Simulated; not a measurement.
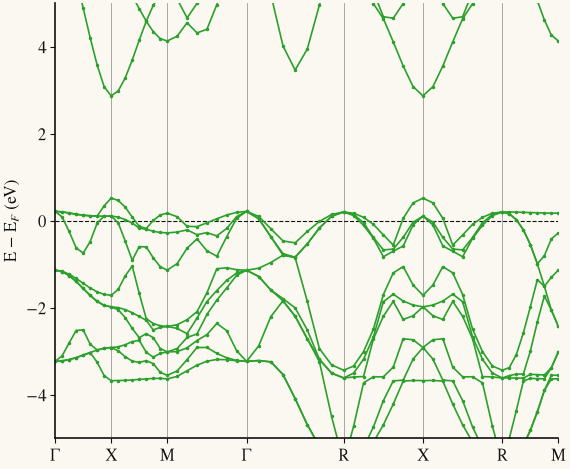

Simulated data, not a measurement (program: the program).

Band structure. Energies are counted from the Fermi level. The path runs straight from each named point to the next.

This input was run:

```
crystal:
  lattice:
    - [3.752663, 0.0, 0.0]
    - [0.0, 3.752663, 0.0]
    - [0.0, 0.0, 3.752663]
  atoms:
    - { symbol: Ge, position: [0.0, 0.0, 0.0] }
    - { symbol: Sc, position: [0.5, 0.5, 0.5] }
    - { symbol: O, position: [0.0, 0.5, 0.5] }
    - { symbol: O, position: [0.5, 0.0, 0.5] }
    - { symbol: O, position: [0.5, 0.5, 0.0] }
  symmetry: { tolerance: 0.0003 }
kpoints:
  mp_grid: { grid: [9, 9, 9], shift: [0, 0, 0] }
  band_path:
    path:
      - [0.0, 0.0, 0.0]
      - [0.0, 0.5, 0.0]
      - [0.5, 0.5, 0.0]
      - [0.0, 0.0, 0.0]
      - [0.5, 0.5, 0.5]
      - [0.0, 0.5, 0.0]
      - [0.5, 0.5, 0.5]
      - [0.5, 0.5, 0.0]
    npoints: 8
magnetization:
  spin_polarized: false
scf:
  occupations: { method: fermi_dirac }
  lower_state_search: "off"
  max_iter: 200
hamiltonian:
  pseudopotentials: { kind: paw }
  xc: r2scan
basis:
  ecutwfc: 500
  fft_grid_basis: typed
output:
  forces: true
  stress: true
  eigenvalues: true
  bader: true
  populations: true
  elf: true
  write_potential: true
  volumetric_format: npy
  dos:
    e_range: [-12, 8]
    de: 0.05
    projected: { site_lists: { Ge: [Ge], O: [O], Sc: [Sc] } }
checkpoint:
  read: saved_state
```

Is there a gap at the Fermi level?

A metal: 3 bands cross the Fermi level along this path.

Which levels at R lie nearest to the Fermi level?

At R the nearest levels lie 3.43 eV below and 0.21 eV above the Fermi level.

On which lines of the path do bands cross the Fermi level?

Bands cross the Fermi level on every line of the path.

The structure was built from a prototype or by substitution, so it need not be a known phase. The electron count is odd and the run has no spin polarisation, so a magnetic state may lie lower. The cell is at 46 GPa in this functional.

The run behind this (5 atoms in its input) took 27 s of wall time on one thread (processor not recorded). The program was a development build.
